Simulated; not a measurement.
## Effective band structure of Ba2Mg4Sb3As (Sb on 75 % of the As sites, one arrangement)

How much of the parent's band structure survives the second element in Ba2Mg4Sb3As (Sb on 75 % of the As sites, one arrangement)? Spin–orbit coupling is left out of the bands unless a step names it.

Program: an electronic-structure code. Level of theory: DFT, r2SCAN, plane-wave PAW, default files, scalar-relativistic. Results are calculated unless marked as measured.

The structure was built from a prototype and need not be the compound's stable phase.

## (1) Set-up

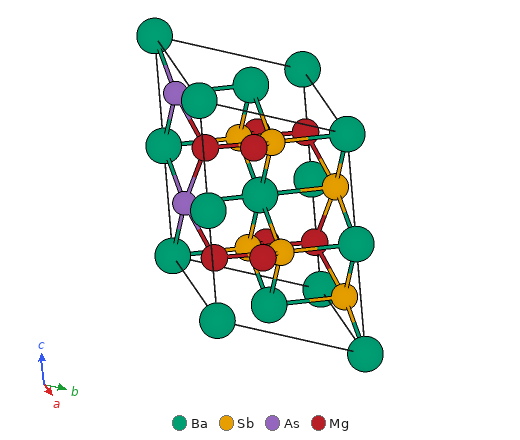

The cell as given, slightly off an axis (barium teal, antimony orange, arsenic purple, magnesium red). Bonds to atoms that aren't drawn are left out. Some periodic images of atoms are drawn too.

## (2) Relaxation

Atoms near a foreign or missing neighbour move off the ideal sites, so they are relaxed first.

input.yaml

```yaml
crystal:
  lattice:
    - [-2.3503729444, 4.0709653565, -8.017513995]
    - [-2.3503729444, 4.0709653565, 8.017513995]
    - [9.4014917776, 0.0, 0.0]
  atoms:
    - { symbol: Ba, position: [0.0, 0.0, 0.0] }
    - { symbol: Ba, position: [0.5, 0.5, 0.0] }
    - { symbol: Ba, position: [0.0, 0.0, 0.5] }
    - { symbol: Ba, position: [0.5, 0.5, 0.5] }
    - { symbol: Sb, position: [0.1957156933, 0.4709509734, 0.1666666666] }
    - { symbol: Sb, position: [0.6957156933, 0.9709509734, 0.1666666666] }
    - { symbol: Sb, position: [0.1957156933, 0.4709509734, 0.6666666666] }
    - { symbol: Sb, position: [0.6957156933, 0.9709509734, 0.6666666666] }
    - { symbol: Sb, position: [0.8042843066, 0.5290490266, 0.3333333334] }
    - { symbol: As, position: [0.3042843066, 0.0290490266, 0.3333333334] }
    - { symbol: Sb, position: [0.8042843066, 0.5290490266, 0.8333333333] }
    - { symbol: As, position: [0.3042843066, 0.0290490266, 0.8333333333] }
    - { symbol: Mg, position: [0.0219650833, 0.6447015834, 0.1666666666] }
    - { symbol: Mg, position: [0.5219650833, 0.1447015833, 0.1666666666] }
    - { symbol: Mg, position: [0.0219650833, 0.6447015834, 0.6666666666] }
    - { symbol: Mg, position: [0.5219650833, 0.1447015833, 0.6666666666] }
    - { symbol: Mg, position: [0.9780349167, 0.3552984166, 0.3333333334] }
    - { symbol: Mg, position: [0.4780349166, 0.8552984166, 0.3333333334] }
    - { symbol: Mg, position: [0.9780349167, 0.3552984166, 0.8333333333] }
    - { symbol: Mg, position: [0.4780349166, 0.8552984166, 0.8333333333] }
kpoints:
  mp_grid: { grid: [4, 4, 4] }
scf:
  occupations: { method: fermi_dirac, width: 0.05 }
  n_extra_bands: 22
hamiltonian:
  xc: r2scan
  pseudopotentials: { kind: paw }
output:
  forces: true
relax:
  f_tol: 0.04
  max_steps: 40
```

The run is started by

```sh
dft run input.yaml --threads 4 --pin off --max-ram 14336MiB --backend cpu --events-out ev --progress --plain --runs-dir out
```

Numbers of over 12 decimals in the logs are rounded to 6 here.

The program printed:

```text
scf.n_extra_bands = 22 over 120 filled bands (N_el = 240.0): the run solves 142 bands
Engine: dft, aarch64-unknown-linux-gnu
Pseudopotentials: kind: paw
Pseudopotential: Ba, paw, valence charge 10, recommended cutoff 500 eV (meta_gga), Ba.paw
Pseudopotential: Sb, paw, valence charge 15, recommended cutoff 500 eV (meta_gga), Sb.paw
Pseudopotential: As, paw, valence charge 15, recommended cutoff 500 eV (meta_gga), As.paw
Pseudopotential: Mg, paw, valence charge 10, recommended cutoff 500 eV (meta_gga), Mg.paw
Functional definition: r2SCAN
  parameter k0 = 0.174
  parameter k1 = 0.065
  parameter a1 = 4.9479
  exchange = r2scan_x(k0 = k0, k1 = k1, a1 = a1)
  correlation = r2scan_c
Crystal: 20 atoms, lattice volume = 613.711 Å³
Basis set: ecut = 500 eV, 15541 PW (Γ), exchange–correlation on 288×288×288 points (64 copies of the dense FFT grid, shifted against one another)
Bands: 142, of which v1, the nominal top of the filled ones, is band 120 counted from 1 (119 counted from 0)
Symmetry: 2 space group operations
Space group: Cm (ITA 8), of the structure as read, at distance tolerance 8.5e-5 Å
k-points: 36 of 64 (time reversal used)
Non-local potential: Ba, projectors of the file, l = 0: 3, l = 1: 2, l = 2: 2, l = 3: 2
Non-local potential: Sb, projectors of the file, l = 0: 2, l = 1: 2, l = 2: 2, l = 3: 2
Non-local potential: As, projectors of the file, l = 0: 2, l = 1: 2, l = 2: 3, l = 3: 1
Non-local potential: Mg, projectors of the file, l = 0: 3, l = 1: 2, l = 2: 1
PAW form: soft (Blöchl's): semilocal exchange-correlation on the pseudo side does not see the compensation charge
PAW frozen core: Ba, regenerated for the run's functional (the file was generated under x = pbe(κ = 0.804, μ = 0.219515), c = pbe(β = 0.066725))
PAW frozen core: Sb, regenerated for the run's functional (the file was generated under x = pbe(κ = 0.804, μ = 0.219515), c = pbe(β = 0.066725))
PAW frozen core: As, regenerated for the run's functional (the file was generated under x = pbe(κ = 0.804, μ = 0.219515), c = pbe(β = 0.066725))
PAW frozen core: Mg, regenerated for the run's functional (the file was generated under x = pbe(κ = 0.804, μ = 0.219515), c = pbe(β = 0.066725))
PAW one-centre angular grid: Ba, 302 points (default); XC on 160 Gauss nodes
PAW one-centre angular grid: Sb, 590 points (default); XC on 160 Gauss nodes
PAW one-centre angular grid: As, 590 points (default); XC on 160 Gauss nodes
PAW one-centre angular grid: Mg, 302 points (default); XC on 224 Gauss nodes
Initial density: superposition of atomic densities (neutral atoms: chi_scale 0, normalization atom), corrected by the library's trained network
Initial wavefunctions: pseudopotential atomic-orbital guess
Functional: x = r2scan, c = r2scan; τ floored in thin density (d = 2e-4 eV/Å³)
SCF iter   1: F=—  HF=-88012.328605 eV  |F-HF|=—  |Δ(HF+E_count)|=         —  Δρ=5.08e-3  dr2=1.44e-1  dr2_τ=3.38e-2  ethr=1.77e-3  ⟨swp⟩=9.2  Hψ=23178  notcnv=0  defer=62
preconditioner: auto → Resta (q_TF=auto, 2.333 Å⁻¹)  ε∞=3.1  [insulator: Δε(μ)=1.208 eV  Ē_g=9.648 eV  σ=0.050 eV  W_gap=1.00  n_scr=124 (ndim 8)  ℏωp=14.1 eV  f_vac=0.022  D(μ)=0.00/eV (n_scr^D=0)  ε∞_Penn≈3.1]
SCF iter   2: F=—  HF=-88012.663941 eV  |F-HF|=—  |Δ(HF+E_count)|=   3.35e-1  Δρ=2.44e-3  dr2=3.95e-2  dr2_τ=1.08e-3  ethr=6.01e-5  ⟨swp⟩=3.0  Hψ=10741  notcnv=0  defer=506
SCF iter   3: F=—  HF=-88012.664434 eV  |F-HF|=—  |Δ(HF+E_count)|=   4.93e-4  Δρ=7.18e-4  dr2=4.17e-3  dr2_τ=1.70e-4  ethr=1.65e-5  ⟨swp⟩=2.0  Hψ=8058  notcnv=0  defer=506
SCF iter   4: F=—  HF=-88012.664987 eV  |F-HF|=—  |Δ(HF+E_count)|=   5.52e-4  Δρ=2.61e-4  dr2=5.26e-4  dr2_τ=1.45e-5  ethr=1.74e-6  ⟨swp⟩=2.0  Hψ=7796  notcnv=0  defer=506
SCF iter   5: F=—  HF=-88012.665086 eV  |F-HF|=—  |Δ(HF+E_count)|=   9.92e-5  Δρ=8.42e-5  dr2=7.12e-5  dr2_τ=9.48e-7  ethr=2.19e-7  ⟨swp⟩=2.0  Hψ=7803  notcnv=0  defer=506
SCF iter   6: F=-88012.665107 eV  HF=-88012.665112 eV  |F-HF|=4.40e-6  |Δ(HF+E_count)|=   2.59e-5  Δρ=2.27e-5  dr2=8.19e-6  dr2_τ=3.28e-7  ethr=1.67e-8  ⟨swp⟩=4.7  Hψ=18277  notcnv=0
SCF 1 converged in 6 iterations: F = -88012.665107 eV  dr2 = 8.19e-6
  greatest PAW one-centre occupation: 1.000 electrons in one spin orbital (limit 2), on the Mg atom at site 18 (counted from 0), in its partial waves of l = 0
relax step   1: F+E_penalty+E_count = -88012.66510721 eV  Δ(F+E_penalty+E_count) = +0.000e0 eV  max|allowed force component| = 5.829e-1 eV/Å  Δτ_max = 0.0000 Å  (6 SCF iters, dr2 threshold 4.00e-5 eV, accepted)
Initial density: handed on by an earlier stage of this run
Initial wavefunctions: those handed on with the density
iter 1 solved again at ethr=1.29e-4 eV; its pass at ethr=3.10e-3 eV (dr2=3.10e-1 eV) is discarded
SCF iter   1: F=—  HF=-88010.852754 eV  |F-HF|=—  |Δ(HF+E_count)|=         —  Δρ=7.09e-3  dr2=3.14e-1  dr2_τ=2.01e0  ethr=1.29e-4  ⟨swp⟩=1.4  Hψ=22821  notcnv=0  defer=254
preconditioner: auto → Resta (q_TF=auto, 2.333 Å⁻¹)  ε∞=3.2  [insulator: Δε(μ)=1.009 eV  Ē_g=9.564 eV  σ=0.050 eV  W_gap=1.00  n_scr=124 (ndim 8)  ℏωp=14.1 eV  f_vac=0.024  D(μ)=0.00/eV (n_scr^D=0)  ε∞_Penn≈3.2]
SCF iter   2: F=—  HF=-88012.777564 eV  |F-HF|=—  |Δ(HF+E_count)|=    1.92e0  Δρ=4.32e-3  dr2=7.89e-2  dr2_τ=3.36e-3  ethr=1.29e-4  ⟨swp⟩=3.2  Hψ=9544  notcnv=0  defer=254
SCF iter   3: F=—  HF=-88012.796221 eV  |F-HF|=—  |Δ(HF+E_count)|=   1.87e-2  Δρ=1.03e-3  dr2=9.54e-3  dr2_τ=5.10e-4  ethr=3.29e-5  ⟨swp⟩=2.1  Hψ=9239  notcnv=0  defer=254
SCF iter   4: F=—  HF=-88012.798805 eV  |F-HF|=—  |Δ(HF+E_count)|=   2.58e-3  Δρ=3.32e-4  dr2=9.50e-4  dr2_τ=2.60e-5  ethr=3.97e-6  ⟨swp⟩=2.0  Hψ=7023  notcnv=0  defer=494
SCF iter   5: F=—  HF=-88012.799324 eV  |F-HF|=—  |Δ(HF+E_count)|=   5.19e-4  Δρ=1.37e-4  dr2=1.68e-4  dr2_τ=2.63e-6  ethr=3.96e-7  ⟨swp⟩=2.0  Hψ=7786  notcnv=0  defer=494
SCF iter   6: F=-88012.799411 eV  HF=-88012.799421 eV  |F-HF|=1.02e-5  |Δ(HF+E_count)|=   9.70e-5  Δρ=2.95e-5  dr2=9.54e-6  dr2_τ=2.24e-7  ethr=8.85e-9  ⟨swp⟩=3.0  Hψ=21682  notcnv=0
SCF 2 converged in 6 iterations: F = -88012.799411 eV  dr2 = 9.54e-6
  greatest PAW one-centre occupation: 1.000 electrons in one spin orbital (limit 2), on the Mg atom at site 19 (counted from 0), in its partial waves of l = 0
relax step   2: F+E_penalty+E_count = -88012.79941075 eV  Δ(F+E_penalty+E_count) = -1.343e-1 eV  max|allowed force component| = 4.110e-1 eV/Å  Δτ_max = 0.1676 Å  (6 SCF iters, dr2 threshold 2.12e-5 eV, accepted)
SCF iter   1: F=—  HF=-88012.552371 eV  |F-HF|=—  |Δ(HF+E_count)|=         —  Δρ=3.07e-3  dr2=6.36e-2  dr2_τ=4.14e-1  ethr=2.57e-4  ⟨swp⟩=6.7  Hψ=15420  notcnv=0  defer=432
preconditioner: auto → Resta (q_TF=auto, 2.333 Å⁻¹)  ε∞=3.1  [insulator: Δε(μ)=1.144 eV  Ē_g=9.615 eV  σ=0.050 eV  W_gap=1.00  n_scr=124 (ndim 8)  ℏωp=14.1 eV  f_vac=0.021  D(μ)=0.00/eV (n_scr^D=0)  ε∞_Penn≈3.1]
SCF iter   2: F=—  HF=-88012.995100 eV  |F-HF|=—  |Δ(HF+E_count)|=   4.43e-1  Δρ=1.92e-3  dr2=1.82e-2  dr2_τ=6.28e-4  ethr=2.65e-5  ⟨swp⟩=2.1  Hψ=10522  notcnv=0  defer=498
SCF iter   3: F=—  HF=-88012.996912 eV  |F-HF|=—  |Δ(HF+E_count)|=   1.81e-3  Δρ=3.27e-4  dr2=9.65e-4  dr2_τ=8.90e-5  ethr=7.58e-6  ⟨swp⟩=2.0  Hψ=8934  notcnv=0  defer=498
SCF iter   4: F=—  HF=-88012.997463 eV  |F-HF|=—  |Δ(HF+E_count)|=   5.50e-4  Δρ=1.32e-4  dr2=1.22e-4  dr2_τ=2.84e-6  ethr=4.02e-7  ⟨swp⟩=2.0  Hψ=7782  notcnv=0  defer=498
SCF iter   5: F=—  HF=-88012.997573 eV  |F-HF|=—  |Δ(HF+E_count)|=   1.11e-4  Δρ=4.10e-5  dr2=1.70e-5  dr2_τ=4.77e-7  ethr=5.07e-8  ⟨swp⟩=2.0  Hψ=7803  notcnv=0  defer=498
SCF iter   6: F=-88012.997578 eV  HF=-88012.997579 eV  |F-HF|=1.20e-6  |Δ(HF+E_count)|=   5.73e-6  Δρ=1.35e-5  dr2=1.83e-6  dr2_τ=6.65e-8  ethr=4.40e-9  ⟨swp⟩=5.0  Hψ=20170  notcnv=0
SCF 3 converged in 6 iterations: F = -88012.997578 eV  dr2 = 1.83e-6
relax step   3: F+E_penalty+E_count = -88012.99757784 eV  Δ(F+E_penalty+E_count) = -1.982e-1 eV  max|allowed force component| = 3.437e-2 eV/Å  Δτ_max = 0.0771 Å  (6 SCF iters, dr2 threshold 1.06e-5 eV, accepted)
iter 1 solved again at ethr=7.60e-10 eV; its pass at ethr=3.10e-3 eV (dr2=1.82e-6 eV) is discarded
SCF iter   1: F=—  HF=-88012.997579 eV  |F-HF|=—  |Δ(HF+E_count)|=         —  Δρ=1.35e-5  dr2=1.82e-6  dr2_τ=6.65e-8  ethr=7.60e-10  ⟨swp⟩=1.0  Hψ=12136  notcnv=0  defer=498
preconditioner: auto → Resta (q_TF=auto, 2.333 Å⁻¹)  ε∞=3.1  [insulator: Δε(μ)=1.148 eV  Ē_g=9.626 eV  σ=0.050 eV  W_gap=1.00  n_scr=124 (ndim 8)  ℏωp=14.1 eV  f_vac=0.021  D(μ)=0.00/eV (n_scr^D=0)  ε∞_Penn≈3.1]
SCF iter   2: F=—  HF=-88012.997579 eV  |F-HF|=—  |Δ(HF+E_count)|=   2.62e-7  Δρ=7.28e-6  dr2=4.70e-7  dr2_τ=7.64e-9  ethr=7.60e-10  ⟨swp⟩=2.0  Hψ=7775  notcnv=0  defer=498
SCF iter   3: F=—  HF=-88012.997579 eV  |F-HF|=—  |Δ(HF+E_count)|=   3.17e-7  Δρ=4.41e-6  dr2=1.86e-7  dr2_τ=1.34e-9  ethr=1.96e-10  ⟨swp⟩=2.0  Hψ=5324  notcnv=0  defer=498
SCF iter   4: F=-88012.997579 eV  HF=-88012.997579 eV  |F-HF|=2.62e-10  |Δ(HF+E_count)|=   1.93e-7  Δρ=6.04e-7  dr2=3.20e-9  dr2_τ=2.23e-10  ethr=4.17e-11  ⟨swp⟩=4.0  Hψ=16488  notcnv=0
SCF 4 converged in 4 iterations: F = -88012.997579 eV  dr2 = 3.20e-9
relax step   4: F+E_penalty+E_count = -88012.99757928 eV  Δ(F+E_penalty+E_count) = -1.443e-6 eV  max|allowed force component| = 3.439e-2 eV/Å  Δτ_max = 0.0000 Å  (4 SCF iters, accepted)
iter 1 solved again at ethr=1.33e-12 eV; its pass at ethr=3.10e-3 eV (dr2=3.20e-9 eV) is discarded
SCF iter   1: F=—  HF=-88012.997579 eV  |F-HF|=—  |Δ(HF+E_count)|=         —  Δρ=6.04e-7  dr2=3.20e-9  dr2_τ=2.23e-10  ethr=1.33e-12  ⟨swp⟩=2.3  Hψ=18482  notcnv=0  defer=379
SCF iter   2: F=-88012.997579 eV  HF=-88012.997579 eV  |F-HF|=5.82e-10  |Δ(HF+E_count)|=  6.69e-10  Δρ=3.30e-7  dr2=9.35e-10  dr2_τ=1.38e-11  ethr=1.33e-12  ⟨swp⟩=3.0  Hψ=11171  notcnv=0
SCF 5 converged in 2 iterations: F = -88012.997579 eV  dr2 = 9.35e-10
SCF converged after 2 iterations
Free energy (F): -88012.997579 eV
Harris-Foulkes:  -88012.997579 eV  (|F-HF|=5.82e-10)
Internal energy: -88012.997578 eV  (E = F + TS)
E sigma→0 (E₀):  -88012.997579 eV
Entropy (-TS):   -0.000001 eV (-0.000 meV/atom)
Fermi energy:    7.462462 eV
--- Per-component energies (eV) ---
  E_band       = -4872.204008
  E_kinetic    = 2731.045908
  E_local      = -30598.878464  (includes V_loc(G=0)·N_el)
  E_nonlocal   = 1834.083413
  E_hartree    = 12935.835169
  E_xc         = -1762.681502
  E_vxc        = -1694.429155  (∫ρ·V_xc dr)
  E_paw        = -54696.630519  (= ΣΔE_a)
  E_vpaw       = -3114.188745  (= ΣTr[D̂ρ^β])
  E_aug_tail   = -0.000031  (compensation charges beyond the density's cutoff)
  E_vtau       = 98.493392  (kinetic-family band-sum trace: ∫τ·v_τ [+ j·A + Jᵃ·Aᵃ] dr)
  E_ewald      = -18455.964955
  E_core_change = 0.193405  (= ΣΔE_core)
  E_smearing   = -0.000001  (= −TS)
  E_closure    = 0.000000  (closes the sum)
  Σ components = -88012.997579   (vs F -88012.997579, Δ=0.00e0)
--- Forces (eV/Å), atoms counted from 1 ---
  atom   1  Ba    -0.00001219     0.01500924     0.01217302
  atom   2  Ba     0.00000995    -0.01637300     0.01703430
  atom   3  Ba    -0.00001219     0.01500924     0.01217302
  atom   4  Ba     0.00000995    -0.01637300     0.01703430
  atom   5  Sb    -0.00000384    -0.01802118    -0.00774671
  atom   6  Sb    -0.00000028     0.01234929     0.02529738
  atom   7  Sb    -0.00000384    -0.01802118    -0.00774671
  atom   8  Sb    -0.00000028     0.01234929     0.02529738
  atom   9  Sb     0.00000430     0.00426670    -0.01028603
  atom  10  As     0.00001362    -0.02076776    -0.03438863
  atom  11  Sb     0.00000430     0.00426670    -0.01028603
  atom  12  As     0.00001362    -0.02076776    -0.03438863
  atom  13  Mg     0.00000542     0.01670278     0.00544796
  atom  14  Mg    -0.00001182     0.00642642    -0.00063423
  atom  15  Mg     0.00000542     0.01670278     0.00544796
  atom  16  Mg    -0.00001182     0.00642642    -0.00063423
  atom  17  Mg    -0.00000843    -0.00497586    -0.00670584
  atom  18  Mg     0.00000213     0.00538018    -0.00017218
  atom  19  Mg    -0.00000843    -0.00497586    -0.00670584
  atom  20  Mg     0.00000213     0.00538018    -0.00017218
  max |Σ_I F_I| component: 3.81e-5 eV/Å
--- Relaxed structure (4 steps of the walk, 4 accepted, 0 SCFs on fresh bases) ---
  F+E_penalty+E_count = -88012.99757928 eV   max|allowed force component| = 3.439e-2 eV/Å
  atoms:
    - { symbol: Ba, position: [0.00949986, 0.00160129, 0.0027752] }
    - { symbol: Ba, position: [0.496468, 0.491089, -0.00311006] }
    - { symbol: Ba, position: [0.00949986, 0.00160129, 0.502775] }
    - { symbol: Ba, position: [0.496468, 0.491089, 0.496890] }
    - { symbol: Sb, position: [0.200241, 0.470195, 0.167605] }
    - { symbol: Sb, position: [0.698026, 0.964893, 0.165725] }
    - { symbol: Sb, position: [0.200241, 0.470195, 0.667605] }
    - { symbol: Sb, position: [0.698026, 0.964893, 0.665725] }
    - { symbol: Sb, position: [0.799791, 0.532140, 0.332988] }
    - { symbol: As, position: [0.304303, 0.030446, 0.333691] }
    - { symbol: Sb, position: [0.799791, 0.532140, 0.832988] }
    - { symbol: As, position: [0.304303, 0.030446, 0.833691] }
    - { symbol: Mg, position: [0.031715, 0.659844, 0.172893] }
    - { symbol: Mg, position: [0.507545, 0.134697, 0.160562] }
    - { symbol: Mg, position: [0.031715, 0.659844, 0.672893] }
    - { symbol: Mg, position: [0.507545, 0.134697, 0.660562] }
    - { symbol: Mg, position: [0.976094, 0.353302, 0.332346] }
    - { symbol: Mg, position: [0.476317, 0.861793, 0.334524] }
    - { symbol: Mg, position: [0.976094, 0.353302, 0.832346] }
    - { symbol: Mg, position: [0.476317, 0.861793, 0.834524] }
```

It took 8.6 min on 4 threads of Arm Neoverse V2, shared host; peak memory 4.8 GiB; 34 min of CPU time.

The steps of the relaxation:

| step | energy less that of the first step (eV) | largest force component (eV/Å) |
| --- | --- | --- |
| 1 | 0.0000 | 0.5829 |
| 2 | -0.1343 | 0.4110 |
| 3 | -0.3325 | 0.0344 |
| 4 | -0.3325 | 0.0344 |

Forces are held to the 2 operations that the run works with; a distortion that breaks them can't arise in this run.

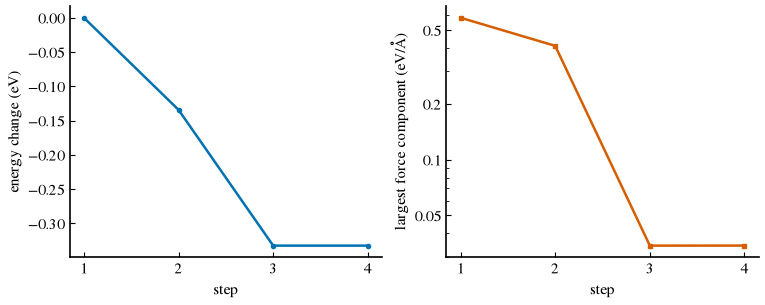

Energy and largest force along the relaxation.

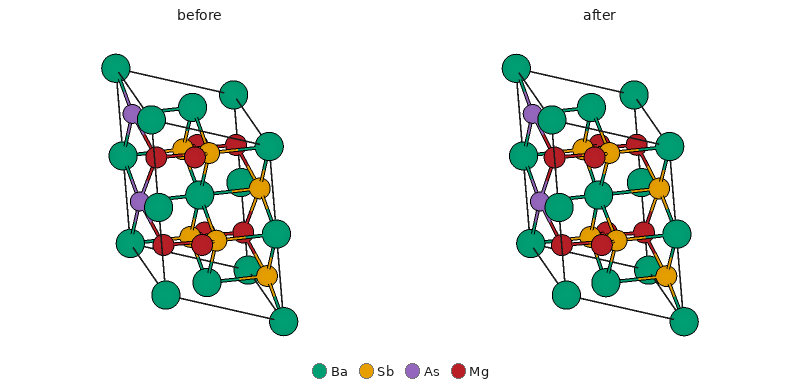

The structure before and after the relaxation, drawn at the same scale. Bonds to atoms that aren't drawn are left out.

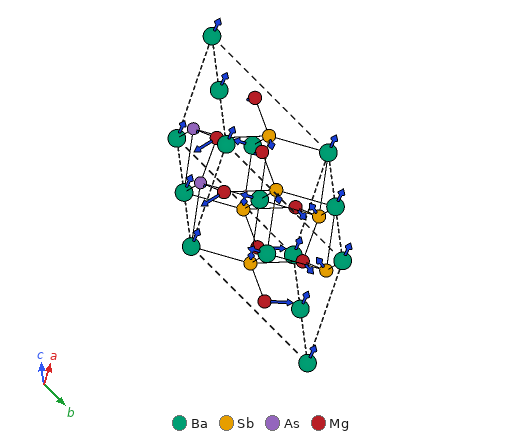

Displacements in the relaxation, exaggerated; the longest in the cell stands for 0.11 Å. Bonds to atoms that aren't drawn are left out. Some periodic images of atoms are drawn too.

The atoms that moved most (Å):

| atom | dx | dy | dz | length |
| --- | --- | --- | --- | --- |
| Mg13 | 0.000 | 0.101 | 0.043 | 0.110 |
| Mg15 | 0.000 | 0.101 | 0.043 | 0.110 |
| Mg14 | 0.000 | -0.099 | 0.035 | 0.106 |
| Mg16 | 0.000 | -0.099 | 0.035 | 0.106 |
| Ba1 | 0.000 | 0.045 | -0.063 | 0.078 |
| Ba3 | 0.000 | 0.045 | -0.063 | 0.078 |
| Sb8 | 0.000 | -0.015 | -0.067 | 0.069 |
| Sb6 | 0.000 | -0.015 | -0.067 | 0.069 |

Numbers from this step:

```
free energy         : -88012.9976 eV
Fermi energy        : 7.462 eV
gap by band count   : 1.148 eV
symmetry operations : 2
```

The relaxation ends 17 meV an atom lower, with a largest force component of 0.034 eV/Å.

[end of part 1 of 3]

[Logs are printed without paths, hosts, clocks, repeated set-up lines and the standing remarks that a program may print on its own settings, such as how far it seeks lower states.]

[Hosts, paths, dates, database ids (printed as entryN), source tags and the programs' standing remarks are cut or masked in the printed files.]

[Maps of the electrostatic potential energy from the program leave out the sawtooth potential of an applied field or a dipole correction, so their vacuum need not be flat; work functions include it.]
